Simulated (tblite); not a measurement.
## Geometry relaxation of C3H5Cl3OSi (part 1 of 2)

System: C3H5Cl3OSi.
Method: GFN2-xTB geometry optimisation, gas phase (tblite 0.8.0).

It belongs to a series of runs on one base structure; here: constitutional isomer.

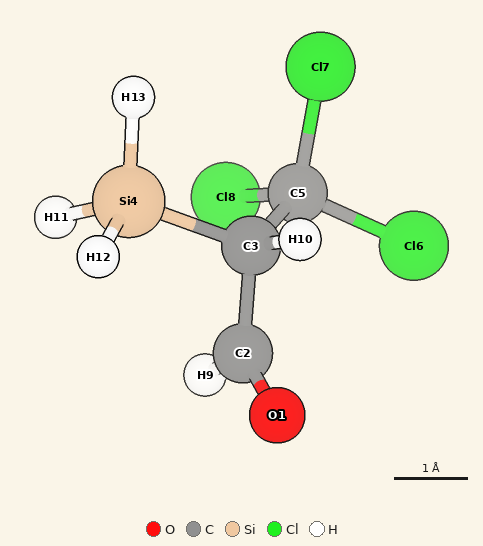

Figure 1. The input geometry (ball-and-stick view, seen at a tilt; atoms are numbered from 1 in the order of the input). Bond lengths as drawn: C–C 1.51 to 1.52 Å, C–Cl 1.80 to 1.81 Å, C–H 1.10 Å, C–O 1.23 Å, C–Si 1.89 Å and H–Si 1.47 to 1.48 Å.

Input:
```
{"job": {"kind": "relax", "xc": "GFN2-xTB", "basis": "xTB"}, "charge": 0, "multiplicity": 1}
O     -1.834800    -1.402900     1.251600
C     -1.008100    -1.173000     0.375400
C     -0.082200     0.023300     0.431400
Si    -0.704300     1.304500    -0.811600
C      1.369000    -0.427700     0.322400
Cl     1.761500    -1.631700     1.602700
Cl     2.516000     0.950100     0.560200
Cl     1.774500    -1.191900    -1.257600
H     -0.912400    -1.851200    -0.487700
H     -0.234900     0.478000     1.424800
H     -0.676400     0.720100    -2.171000
H     -2.104300     1.684300    -0.495700
H      0.132000     2.518400    -0.762600
```

The first line tells a small driver script what to run in tblite; the rest is the geometry in Å.

Launched with:
```bash
OMP_NUM_THREADS=1 python <driver script> task.json out
```

What the program printed:
```
step      E/eV     max force
  0    -772.58417    2.127
  1    -772.62258    2.798
  2    -772.67732    0.368
  3    -772.68728    0.276
  4    -772.70046    0.258
  5    -772.70729    0.264
  6    -772.71744    0.274
  7    -772.72472    0.280
  8    -772.73154    0.233
  9    -772.73611    0.181
 10    -772.73949    0.154
 11    -772.74244    0.188
 12    -772.74579    0.181
 13    -772.74947    0.146
 14    -772.75306    0.149
 15    -772.75606    0.135
 16    -772.75868    0.156
 17    -772.76126    0.146
 18    -772.76349    0.119
 19    -772.76522    0.097
 20    -772.76675    0.143
 21    -772.76857    0.175
 22    -772.77101    0.178
 23    -772.77393    0.153
 24    -772.77682    0.151
 25    -772.77896    0.108
 26    -772.78039    0.086
 27    -772.78156    0.106
 28    -772.78266    0.103
 29    -772.78345    0.228
 30    -772.78424    0.212
 31    -772.78515    0.111
 32    -772.78620    0.061
 33    -772.78702    0.054
 34    -772.78807    0.076
 35    -772.78883    0.093
 36    -772.78942    0.058
 37    -772.79001    0.058
 38    -772.79058    0.062
 39    -772.79118    0.087
 40    -772.79171    0.085
 41    -772.79212    0.056
 42    -772.79239    0.048
 43    -772.79259    0.044
 44    -772.79275    0.039
 45    -772.79294    0.039
 46    -772.79305    0.032
 47    -772.79316    0.027
 48    -772.79323    0.025
 49    -772.79330    0.023
 50    -772.79336    0.023
 51    -772.79341    0.018
 52    -772.79345    0.017
 53    -772.79348    0.013
 54    -772.79351    0.019
 55    -772.79355    0.023
 56    -772.79360    0.022
 57    -772.79364    0.018
 58    -772.79369    0.020
 59    -772.79374    0.024
 60    -772.79378    0.023
 61    -772.79383    0.023
 62    -772.79388    0.022
 63    -772.79395    0.029
 64    -772.79406    0.045
 65    -772.79420    0.053
 66    -772.79436    0.046
 67    -772.79448    0.028
 68    -772.79457    0.027
 69    -772.79466    0.029
 70    -772.79481    0.046
 71    -772.79516    0.078
 72    -772.79589    0.124
 73    -772.79687    0.145
 74    -772.79812    0.105
 75    -772.79802    0.158
 76    -772.79938    0.060
 77    -772.79961    0.046
 78    -772.80013    0.079
 79    -772.80049    0.073
 80    -772.80121    0.032
 81    -772.80136    0.023
 82    -772.80141    0.021
 83    -772.80144    0.019
 84    -772.80150    0.019
 85    -772.80159    0.019
 86    -772.80171    0.020
 87    -772.80182    0.020
 88    -772.80191    0.022
 89    -772.80200    0.033
 90    -772.80215    0.042
 91    -772.80238    0.041
 92    -772.80260    0.028
 93    -772.80270    0.020
 94    -772.80277    0.020
 95    -772.80282    0.024
 96    -772.80289    0.024
 97    -772.80294    0.016
 98    -772.80297    0.007
```

Trajectory as extended XYZ (Å, eV, eV/Å), 37 of the 99 frames kept, from step=0 to step=98:
```
13
Properties=species:S:1:pos:R:3:forces:R:3 step=0 energy=-772.58417
O    -1.8348   -1.4029    1.2516    1.2940   0.4630  -1.6230
C    -1.0081   -1.1730    0.3754   -1.1360  -0.2610   1.7500
C    -0.0822    0.0233    0.4314    0.2540  -0.9260   0.5900
Si   -0.7043    1.3045   -0.8116   -0.3410   0.8080  -1.0760
C     1.3690   -0.4277    0.3224    0.0800   0.2290  -0.0830
Cl    1.7615   -1.6317    1.6027   -0.1520   0.1270  -0.1620
Cl    2.5160    0.9501    0.5602   -0.4360  -0.2740  -0.1350
Cl    1.7745   -1.1919   -1.2576   -0.3100   0.3080   0.3920
H    -0.9124   -1.8512   -0.4877    0.1470   0.1900   0.0050
H    -0.2349    0.4780    1.4248    0.2420  -0.1820  -0.1360
H    -0.6764    0.7201   -2.1710    0.0350   0.0650   0.3280
H    -2.1043    1.6843   -0.4957    0.4090  -0.2330   0.0610
H     0.1320    2.5184   -0.7626   -0.0860  -0.3130   0.0890
13
Properties=species:S:1:pos:R:3:forces:R:3 step=3 energy=-772.68728
O    -1.8314   -1.3969    1.2364   -0.0360   0.0820  -0.1810
C    -1.0071   -1.1765    0.3929   -0.0100  -0.0800   0.2140
C    -0.0770    0.0020    0.4425   -0.0280   0.0740  -0.0790
Si   -0.7120    1.3236   -0.8404    0.0420  -0.0490  -0.0530
C     1.3702   -0.4210    0.3205   -0.0520   0.0350   0.0050
Cl    1.7567   -1.6286    1.5980   -0.0430  -0.0180  -0.0050
Cl    2.4994    0.9420    0.5549   -0.2220   0.0050  -0.0750
Cl    1.7618   -1.1801   -1.2445   -0.2160   0.1540   0.0750
H    -0.9059   -1.8414   -0.4854    0.1530   0.1250   0.0140
H    -0.2242    0.4717    1.4225    0.1940  -0.0880   0.0230
H    -0.6749    0.7206   -2.1636    0.0380  -0.0740  -0.0870
H    -2.0912    1.6758   -0.4926    0.1000  -0.1190   0.0850
H     0.1311    2.5093   -0.7590    0.0790  -0.0470   0.0640
13
Properties=species:S:1:pos:R:3:forces:R:3 step=5 energy=-772.70729
O    -1.8438   -1.3911    1.2274    0.0170   0.0290  -0.1090
C    -0.9979   -1.1809    0.4037   -0.1760   0.1090   0.0190
C    -0.0781    0.0019    0.4401   -0.0450   0.1100   0.0730
Si   -0.7098    1.3243   -0.8530    0.1370  -0.1810   0.1350
C     1.3651   -0.4164    0.3204   -0.1230  -0.0420   0.0100
Cl    1.7516   -1.6295    1.5965   -0.0160  -0.0480   0.0450
Cl    2.4761    0.9414    0.5472   -0.0150   0.2040  -0.0020
Cl    1.7394   -1.1640   -1.2358   -0.1060  -0.0100  -0.1970
H    -0.8903   -1.8279   -0.4829    0.1480  -0.0500  -0.0040
H    -0.2044    0.4631    1.4243    0.0690   0.0360   0.0600
H    -0.6710    0.7142   -2.1692    0.0400  -0.0830  -0.1450
H    -2.0791    1.6630   -0.4840   -0.0310  -0.0680   0.0810
H     0.1379    2.5025   -0.7525    0.0980  -0.0050   0.0340
13
Properties=species:S:1:pos:R:3:forces:R:3 step=8 energy=-772.73154
O    -1.8672   -1.3816    1.2070   -0.1280  -0.0250  -0.0020
C    -1.0030   -1.1693    0.4079   -0.0010   0.0700  -0.1580
C    -0.0845    0.0105    0.4515    0.0390  -0.0800   0.1460
Si   -0.6909    1.3045   -0.8573   -0.0340   0.0480  -0.0500
C     1.3466   -0.4159    0.3199    0.1030  -0.0060  -0.0430
Cl    1.7421   -1.6344    1.5969    0.0150   0.0680  -0.1070
Cl    2.4419    0.9672    0.5366    0.0150   0.0060   0.0090
Cl    1.6940   -1.1439   -1.2520   -0.0170  -0.0270  -0.0910
H    -0.8486   -1.8167   -0.4761    0.0250  -0.0590   0.0800
H    -0.1718    0.4614    1.4400   -0.1320   0.1490   0.1220
H    -0.6595    0.6963   -2.1901    0.0380   0.0330   0.1340
H    -2.0628    1.6341   -0.4623    0.0760  -0.0650  -0.0140
H     0.1593    2.4883   -0.7396    0.0020  -0.1110  -0.0250
13
Properties=species:S:1:pos:R:3:forces:R:3 step=11 energy=-772.74244
O    -1.8868   -1.3780    1.1900   -0.0620   0.0620  -0.1420
C    -1.0110   -1.1586    0.4018    0.0340  -0.0820   0.1660
C    -0.0841    0.0109    0.4705   -0.0230   0.0610  -0.0440
Si   -0.6843    1.2972   -0.8576    0.0060  -0.0260   0.0880
C     1.3475   -0.4157    0.3157   -0.0310   0.0710   0.0110
Cl    1.7424   -1.6299    1.5847    0.0960   0.0000  -0.0810
Cl    2.4321    0.9792    0.5332    0.0320  -0.0770  -0.0320
Cl    1.6741   -1.1390   -1.2706   -0.0080   0.0510   0.0520
H    -0.8288   -1.8205   -0.4653   -0.0090  -0.0010   0.0270
H    -0.1751    0.4767    1.4580   -0.0780  -0.0180  -0.0560
H    -0.6498    0.6914   -2.1855    0.0320  -0.0100   0.0520
H    -2.0507    1.6154   -0.4548   -0.0280  -0.0130  -0.0120
H     0.1702    2.4713   -0.7378    0.0400  -0.0170  -0.0280
13
Properties=species:S:1:pos:R:3:forces:R:3 step=14 energy=-772.75306
O    -1.9269   -1.3638    1.1545    0.0020   0.0960  -0.0280
C    -1.0084   -1.1588    0.4125   -0.0910   0.0010  -0.0050
C    -0.0875    0.0156    0.4869   -0.0520  -0.0710   0.0000
Si   -0.6781    1.2879   -0.8466   -0.0050  -0.0010   0.0310
C     1.3438   -0.4031    0.3128   -0.0800  -0.0030   0.0420
Cl    1.7608   -1.6254    1.5566    0.1040  -0.0960   0.0460
Cl    2.4286    0.9794    0.5234    0.1070   0.0630  -0.0240
Cl    1.6504   -1.1235   -1.2816   -0.0110   0.0670   0.0110
H    -0.8073   -1.8251   -0.4461    0.0670  -0.0380   0.0320
H    -0.1934    0.4913    1.4688    0.0180  -0.0740  -0.0640
H    -0.6330    0.6843   -2.1691    0.0150  -0.0600  -0.0490
H    -2.0427    1.5927   -0.4489   -0.1270   0.0500   0.0100
H     0.1892    2.4490   -0.7409    0.0550   0.0670  -0.0030
13
Properties=species:S:1:pos:R:3:forces:R:3 step=16 energy=-772.75868
O    -1.9522   -1.3484    1.1332   -0.0620   0.0530   0.0540
C    -1.0113   -1.1596    0.4178   -0.0580   0.0430  -0.1380
C    -0.0930    0.0138    0.4948    0.0280  -0.0710   0.0080
Si   -0.6757    1.2831   -0.8382   -0.0730   0.0860  -0.0910
C     1.3366   -0.3960    0.3144    0.0810  -0.0720   0.0260
Cl    1.7797   -1.6298    1.5434    0.0520  -0.0390   0.0330
Cl    2.4339    0.9829    0.5157    0.0260   0.0340   0.0000
Cl    1.6358   -1.1088   -1.2857   -0.0150   0.0580   0.0020
H    -0.7901   -1.8304   -0.4324    0.0530  -0.0810   0.0530
H    -0.2025    0.4934    1.4703    0.0220  -0.0420   0.0490
H    -0.6223    0.6757   -2.1628   -0.0070  -0.0290   0.0110
H    -2.0472    1.5836   -0.4451   -0.0330   0.0500  -0.0160
H     0.2040    2.4410   -0.7430   -0.0160   0.0100   0.0100
13
Properties=species:S:1:pos:R:3:forces:R:3 step=19 energy=-772.76522
O    -1.9808   -1.3245    1.1130   -0.0050   0.0460  -0.0820
C    -1.0226   -1.1570    0.4128    0.0430   0.0170   0.0260
C    -0.0946    0.0072    0.5011    0.0500   0.0660  -0.0260
Si   -0.6820    1.2877   -0.8367   -0.0030  -0.0140  -0.0010
C     1.3393   -0.3969    0.3198    0.0470  -0.0110  -0.0120
Cl    1.8074   -1.6389    1.5339   -0.0050   0.0340  -0.0090
Cl    2.4447    0.9874    0.5093   -0.0780  -0.0420   0.0400
Cl    1.6234   -1.0882   -1.2891    0.0170  -0.0050  -0.0280
H    -0.7707   -1.8487   -0.4120   -0.0360  -0.0720   0.0550
H    -0.2113    0.4881    1.4751    0.0360  -0.0510   0.0420
H    -0.6138    0.6642   -2.1543   -0.0390   0.0020   0.0150
H    -2.0582    1.5843   -0.4456    0.0450   0.0460  -0.0330
H     0.2147    2.4359   -0.7449   -0.0730  -0.0170   0.0140
13
Properties=species:S:1:pos:R:3:forces:R:3 step=22 energy=-772.77101
O    -2.0048   -1.2953    1.0848    0.0810   0.0970  -0.1260
C    -1.0235   -1.1512    0.4087   -0.0170  -0.0580   0.1050
C    -0.0875    0.0087    0.5029   -0.0450  -0.0760   0.0300
Si   -0.6878    1.2889   -0.8371    0.0650  -0.1030   0.0900
C     1.3484   -0.4000    0.3211   -0.1140   0.0630  -0.0580
Cl    1.8280   -1.6411    1.5265   -0.0290   0.0000  -0.0110
Cl    2.4403    0.9861    0.5126    0.0190   0.0450   0.0480
Cl    1.6174   -1.0731   -1.2976    0.0520  -0.0530  -0.0340
H    -0.7602   -1.8765   -0.3844    0.0060   0.0130   0.0410
H    -0.2090    0.4735    1.4864    0.0540  -0.0170  -0.0510
H    -0.6154    0.6548   -2.1464   -0.0470  -0.0080  -0.0390
H    -2.0598    1.5949   -0.4521   -0.0090   0.0360  -0.0040
H     0.2094    2.4309   -0.7432   -0.0150   0.0590   0.0080
13
Properties=species:S:1:pos:R:3:forces:R:3 step=24 energy=-772.77682
O    -2.0373   -1.2520    1.0402    0.0250   0.0610  -0.0460
C    -1.0213   -1.1484    0.4097   -0.1020  -0.0810   0.0510
C    -0.0833    0.0054    0.5096   -0.0360  -0.1440   0.0300
Si   -0.6875    1.2798   -0.8294    0.0160  -0.0190   0.0210
C     1.3493   -0.3970    0.3169   -0.0200   0.0090  -0.0560
Cl    1.8505   -1.6426    1.5125   -0.0630  -0.0090  -0.0410
Cl    2.4336    0.9892    0.5189    0.0590   0.0900   0.0230
Cl    1.6095   -1.0569   -1.3119    0.0620  -0.0430   0.0240
H    -0.7425   -1.9074   -0.3453    0.0610   0.0360   0.0290
H    -0.2021    0.4572    1.4981    0.0360   0.0460  -0.0500
H    -0.6189    0.6417   -2.1387   -0.0480   0.0050  -0.0090
H    -2.0594    1.6056   -0.4583    0.0060   0.0000   0.0170
H     0.2050    2.4259   -0.7400    0.0040   0.0500   0.0060
13
Properties=species:S:1:pos:R:3:forces:R:3 step=27 energy=-772.78156
O    -2.0711   -1.2091    0.9973   -0.0950  -0.0460   0.0100
C    -1.0259   -1.1524    0.4132    0.0050   0.0240  -0.0080
C    -0.0816   -0.0086    0.5169    0.0280   0.0500  -0.0500
Si   -0.6863    1.2709   -0.8202   -0.0170   0.0450  -0.0270
C     1.3512   -0.3943    0.3086    0.0620  -0.0340   0.0280
Cl    1.8644   -1.6449    1.4939   -0.0390  -0.0280  -0.0220
Cl    2.4330    1.0003    0.5264   -0.0160   0.0100  -0.0200
Cl    1.6104   -1.0467   -1.3219    0.0610  -0.0050   0.0300
H    -0.7208   -1.9337   -0.3058    0.0170  -0.0300   0.0270
H    -0.1935    0.4483    1.5031    0.0170   0.0380  -0.0370
H    -0.6274    0.6310   -2.1308   -0.0350   0.0160   0.0180
H    -2.0575    1.6146   -0.4616    0.0160  -0.0290   0.0420
H     0.2007    2.4251   -0.7368   -0.0040  -0.0110   0.0090
13
Properties=species:S:1:pos:R:3:forces:R:3 step=30 energy=-772.78424
O    -2.0915   -1.1967    0.9801    0.1820  -0.0020  -0.1090
C    -1.0314   -1.1540    0.4163   -0.0450   0.0350   0.0100
C    -0.0772   -0.0131    0.5102   -0.0320   0.0550  -0.0070
Si   -0.6881    1.2740   -0.8202    0.0100  -0.0200   0.0190
C     1.3607   -0.3989    0.3064   -0.0920   0.0420   0.0110
Cl    1.8571   -1.6514    1.4846    0.0270  -0.0510   0.0630
Cl    2.4324    1.0092    0.5302   -0.0350  -0.0720  -0.0120
Cl    1.6310   -1.0494   -1.3194    0.0470   0.0060  -0.0400
H    -0.7110   -1.9490   -0.2839   -0.0360  -0.0140   0.0680
H    -0.1821    0.4513    1.4940   -0.0020   0.0280  -0.0320
H    -0.6438    0.6312   -2.1271   -0.0090   0.0000  -0.0320
H    -2.0546    1.6179   -0.4558   -0.0420  -0.0180   0.0630
H     0.1940    2.4293   -0.7331    0.0280   0.0100  -0.0020
13
Properties=species:S:1:pos:R:3:forces:R:3 step=33 energy=-772.78702
O    -2.0861   -1.1994    0.9780    0.0250   0.0460  -0.0120
C    -1.0288   -1.1506    0.4134    0.0000  -0.0340  -0.0060
C    -0.0776   -0.0077    0.5041   -0.0040  -0.0430   0.0050
Si   -0.6893    1.2764   -0.8213   -0.0320   0.0320  -0.0280
C     1.3575   -0.3988    0.3072    0.0130  -0.0300  -0.0320
Cl    1.8524   -1.6577    1.4906   -0.0200   0.0240   0.0010
Cl    2.4288    1.0035    0.5301    0.0030  -0.0310   0.0170
Cl    1.6448   -1.0523   -1.3192   -0.0070   0.0150   0.0130
H    -0.7127   -1.9532   -0.2780    0.0410  -0.0010   0.0110
H    -0.1791    0.4573    1.4866   -0.0280   0.0380   0.0060
H    -0.6508    0.6340   -2.1302   -0.0040   0.0140  -0.0050
H    -2.0569    1.6163   -0.4467    0.0050  -0.0230   0.0410
H     0.1935    2.4325   -0.7324    0.0100  -0.0060  -0.0110
13
Properties=species:S:1:pos:R:3:forces:R:3 step=35 energy=-772.78883
O    -2.1077   -1.1723    0.9417    0.0770   0.0230  -0.0460
C    -1.0304   -1.1495    0.4123   -0.0350  -0.0320   0.0430
C    -0.0767   -0.0103    0.5021    0.0190  -0.0120  -0.0190
Si   -0.6927    1.2775   -0.8193   -0.0270   0.0210  -0.0240
C     1.3579   -0.3997    0.3027    0.0450  -0.0600  -0.0040
Cl    1.8560   -1.6665    1.4813   -0.0330   0.0500  -0.0100
Cl    2.4236    1.0025    0.5330    0.0290  -0.0040   0.0370
Cl    1.6593   -1.0448   -1.3247   -0.0540   0.0110   0.0100
H    -0.6935   -1.9770   -0.2398    0.0150   0.0170   0.0170
H    -0.1740    0.4650    1.4809   -0.0390  -0.0070  -0.0060
H    -0.6635    0.6307   -2.1264    0.0020   0.0230  -0.0090
H    -2.0574    1.6134   -0.4312    0.0060  -0.0130   0.0330
H     0.1945    2.4314   -0.7304   -0.0050  -0.0170  -0.0210
13
Properties=species:S:1:pos:R:3:forces:R:3 step=38 energy=-772.79058
O    -2.1190   -1.1505    0.9124   -0.0240  -0.0270  -0.0010
C    -1.0283   -1.1499    0.4130    0.0360   0.0290  -0.0070
C    -0.0746   -0.0121    0.5004    0.0130   0.0310  -0.0210
Si   -0.6974    1.2787   -0.8197    0.0150  -0.0330   0.0180
C     1.3600   -0.4042    0.2996   -0.0050   0.0520   0.0330
Cl    1.8573   -1.6667    1.4742   -0.0130  -0.0230   0.0240
Cl    2.4239    0.9994    0.5391    0.0480   0.0170   0.0240
Cl    1.6576   -1.0362   -1.3301   -0.0380  -0.0170  -0.0230
H    -0.6765   -1.9920   -0.2107   -0.0050  -0.0150   0.0150
H    -0.1780    0.4694    1.4769    0.0000  -0.0390  -0.0350
H    -0.6692    0.6309   -2.1253   -0.0110   0.0220  -0.0260
H    -2.0577    1.6074   -0.4146   -0.0080   0.0030   0.0200
H     0.1974    2.4263   -0.7328   -0.0090   0.0000  -0.0230
13
Properties=species:S:1:pos:R:3:forces:R:3 step=41 energy=-772.79212
O    -2.1229   -1.1380    0.8907   -0.0350  -0.0080   0.0240
C    -1.0229   -1.1485    0.4124    0.0100  -0.0130  -0.0520
C    -0.0702   -0.0100    0.4922   -0.0140  -0.0170   0.0250
Si   -0.7019    1.2783   -0.8206   -0.0020   0.0000  -0.0110
C     1.3639   -0.4039    0.3006    0.0020   0.0540  -0.0150
Cl    1.8505   -1.6695    1.4752   -0.0060  -0.0220   0.0050
Cl    2.4319    0.9966    0.5503    0.0230  -0.0160  -0.0050
Cl    1.6552   -1.0339   -1.3343   -0.0050   0.0030   0.0290
H    -0.6648   -2.0058   -0.1857    0.0200  -0.0200   0.0020
H    -0.1808    0.4693    1.4665    0.0140   0.0140   0.0340
H    -0.6795    0.6378   -2.1307   -0.0210   0.0210  -0.0100
H    -2.0587    1.6036   -0.3952    0.0240  -0.0010  -0.0060
H     0.1957    2.4244   -0.7389   -0.0110   0.0030  -0.0200
13
Properties=species:S:1:pos:R:3:forces:R:3 step=44 energy=-772.79275
O    -2.1245   -1.1362    0.8842    0.0000  -0.0050  -0.0070
C    -1.0225   -1.1493    0.4095    0.0060  -0.0060   0.0160
C    -0.0697   -0.0099    0.4908   -0.0030   0.0130   0.0130
Si   -0.7031    1.2781   -0.8217    0.0040   0.0060  -0.0060
C     1.3655   -0.3993    0.3003   -0.0110  -0.0370   0.0080
Cl    1.8459   -1.6729    1.4761   -0.0040   0.0150  -0.0150
Cl    2.4376    0.9949    0.5538    0.0050  -0.0150  -0.0080
Cl    1.6557   -1.0341   -1.3325    0.0030   0.0170   0.0200
H    -0.6599   -2.0122   -0.1771    0.0170  -0.0110  -0.0140
H    -0.1796    0.4707    1.4649   -0.0010   0.0040   0.0260
H    -0.6866    0.6430   -2.1341   -0.0170   0.0090  -0.0110
H    -2.0567    1.6026   -0.3888    0.0040   0.0050  -0.0060
H     0.1934    2.4249   -0.7432   -0.0020   0.0050  -0.0170
13
Properties=species:S:1:pos:R:3:forces:R:3 step=46 energy=-772.79305
O    -2.1245   -1.1369    0.8822    0.0100  -0.0160  -0.0180
C    -1.0216   -1.1501    0.4091    0.0010   0.0050   0.0280
C    -0.0704   -0.0087    0.4926    0.0010   0.0110   0.0040
Si   -0.7030    1.2781   -0.8229    0.0090  -0.0070   0.0090
C     1.3646   -0.3995    0.3010   -0.0140  -0.0130   0.0260
Cl    1.8445   -1.6726    1.4754    0.0000  -0.0050   0.0040
Cl    2.4404    0.9925    0.5539    0.0030   0.0000  -0.0030
Cl    1.6531   -1.0320   -1.3303    0.0050   0.0000  -0.0190
H    -0.6564   -2.0139   -0.1762    0.0050   0.0120   0.0000
H    -0.1803    0.4717    1.4677   -0.0020  -0.0100  -0.0030
H    -0.6890    0.6458   -2.1365   -0.0150   0.0020  -0.0090
H    -2.0552    1.6016   -0.3870   -0.0090   0.0110  -0.0050
H     0.1935    2.4246   -0.7468    0.0050   0.0110  -0.0140
```

Timing: the GFN2-xTB geometry optimisation behind this (13 atoms in its input) took 1.5 s (wall time) on one thread of Arm Neoverse N1, with a peak memory of 0.18 GiB. The host was shared with other jobs.
